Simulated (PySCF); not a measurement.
# NMR shielding calculation, with input and output: Si4H10O2

Si4H10O2, computed with GIAO PBE0/aug-cc-pVDZ NMR shielding, non-relativistic, gas phase (PySCF 2.14.0).

The geometry comes from this level: GFN2-xTB. It belongs to a series of runs on one base structure; here: PBE0/aug-cc-pVDZ; aux def2-universal-jkfit. Figures and captions count atoms from 1; the log counts them from 0 in places.

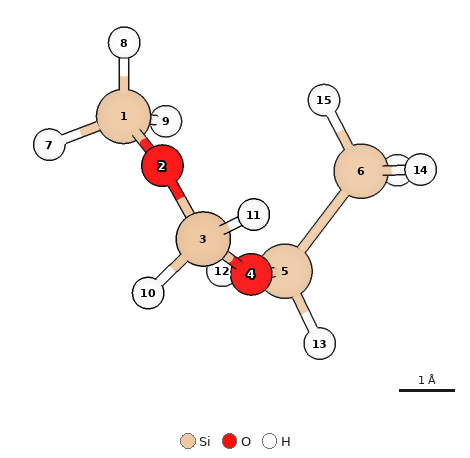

The input geometry (ball-and-stick view, seen at a tilt; atoms are numbered from 1 in the order of the input).

**The input**
```
{"job": {"kind": "nmr", "xc": "PBE0", "basis": "aug-cc-pVDZ", "pop": true, "scf": {"aux": "def2-universal-jkfit"}}, "charge": 0, "multiplicity": 1}
Si    -2.415184     0.767385     0.206238
O     -1.744250    -0.446468     1.039169
Si    -0.740112    -1.707262     1.181386
O      0.559056    -1.495205     0.252678
Si     1.466387    -0.574501    -0.741714
Si     2.164987     1.297677     0.400829
H     -3.430716     0.194886    -0.677669
H     -2.990748     1.619453     1.243231
H     -1.382229     1.457368    -0.570454
H     -1.414862    -2.897181     0.687274
H     -0.299045    -1.692272     2.566813
H      0.644389    -0.298851    -1.930778
H      2.507629    -1.530841    -1.137667
H      2.905622     1.011117     1.638066
H      1.082839     2.210115     0.797352
H      3.078638     2.093525    -0.431198
```

The first line tells a small driver script what to run in PySCF; the rest is the geometry in Å.

Run on 1 CPU thread, shared host.

Command:
```bash
OMP_NUM_THREADS=1 python <driver script> task.json out
```

**Output**
```
final grid: 123840 points
cycle   1  E = -1313.7089886229  dE =  5.440e-01  |g| = 9.980e-01  |ddm| = 1.161e+01
cycle   2  E = -1313.3311345764  dE =  3.779e-01  |g| = 1.690e+00  |ddm| = 4.554e+00
cycle   3  E = -1313.8916707655  dE = -5.605e-01  |g| = 7.477e-02  |ddm| = 3.091e+00
cycle   4  E = -1313.8929666134  dE = -1.296e-03  |g| = 3.447e-02  |ddm| = 4.495e-01
cycle   5  E = -1313.8932611451  dE = -2.945e-04  |g| = 1.378e-02  |ddm| = 9.911e-02
cycle   6  E = -1313.8932977175  dE = -3.657e-05  |g| = 1.886e-03  |ddm| = 2.902e-02
cycle   7  E = -1313.8932985635  dE = -8.460e-07  |g| = 4.252e-04  |ddm| = 5.765e-03
cycle   8  E = -1313.8932986224  dE = -5.897e-08  |g| = 7.478e-05  |ddm| = 1.651e-03
cycle   9  E = -1313.8932986240  dE = -1.534e-09  |g| = 1.806e-05  |ddm| = 3.096e-04
cycle  10  E = -1313.8932986241  dE = -9.550e-11  |g| = 3.361e-06  |ddm| = 7.191e-05
converged SCF energy = -1313.8932986241

GIAO shielding tensors (ppm)
atom      isotropic    diamagn.    paramagn.     s11        s22        s33       span
  0 Si     449.369     892.449    -443.081    410.813    415.882    521.410    110.597
  1 O      297.198     379.678     -82.480    241.388    285.352    364.853    123.465
  2 Si     444.720     891.586    -446.866    436.352    442.325    455.483     19.131
  3 O      298.675     380.552     -81.877    240.841    283.251    371.933    131.093
  4 Si     433.325     888.593    -455.268    375.656    409.399    514.920    139.264
  5 Si     528.612     898.062    -369.451    513.664    532.317    539.854     26.190
  6 H       26.418      28.860      -2.442     23.096     24.505     31.653      8.557
  7 H       26.497      29.171      -2.674     23.116     24.589     31.786      8.670
  8 H       26.231      33.518      -7.287     22.310     26.744     29.639      7.329
  9 H       26.636      29.163      -2.526     22.727     24.388     32.794     10.068
 10 H       26.672      29.688      -3.016     23.182     24.397     32.438      9.256
 11 H       25.781      30.074      -4.293     22.582     24.820     29.942      7.360
 12 H       25.970      28.958      -2.988     22.043     24.913     30.954      8.910
 13 H       28.073      30.565      -2.492     25.192     25.709     33.318      8.126
 14 H       27.999      32.657      -4.657     24.591     26.864     32.543      7.952
 15 H       28.407      29.456      -1.049     25.409     25.543     34.267      8.858
```

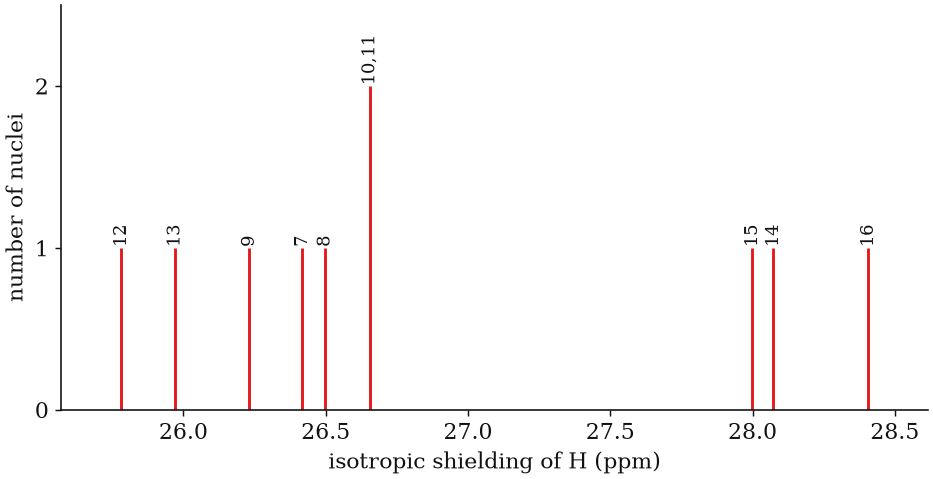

Isotropic shieldings of the hydrogen nuclei in this fixed geometry, labelled by atom number; shielding grows to the right, so chemical shift grows to the left. The least shielded is H12 (25.8 ppm), the most shielded H16 (28.4 ppm).

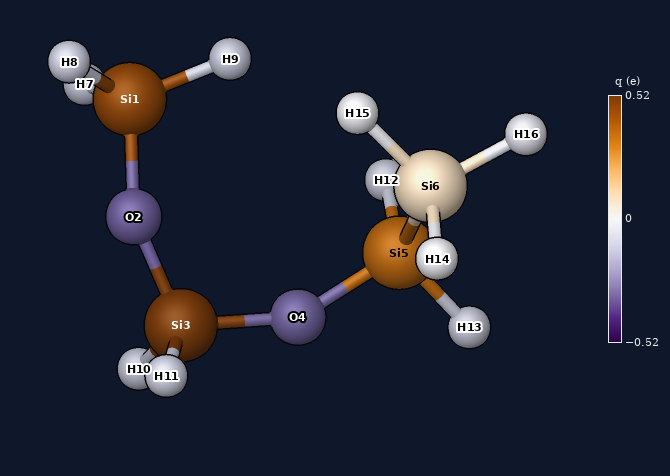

ESP-fitted charges, as the colour of each atom (ball-and-stick view, seen at a tilt; atoms are numbered from 1 in the order of the input). By element: Si +0.08 to +0.50, O −0.33 to −0.32 and H −0.10 to −0.03 e.

**Key numbers**

| quantity | value |
| --- | --- |
| outcome | converged |
| total energy | −1313.893299 hartree |
| HOMO | −8.02 eV |
| LUMO | −0.62 eV |
| dipole moment | 0.50 D |
| isotropic shielding, Si | 433.3 to 528.6 ppm |
| isotropic shielding, O | 297.2 to 298.7 ppm |
| isotropic shielding, H | 25.8 to 28.4 ppm |
| wall time | 1.9 min |
| peak memory | 1 GiB |

Settings noted for this run: PBE0/aug-cc-pVDZ; aux def2-universal-jkfit.
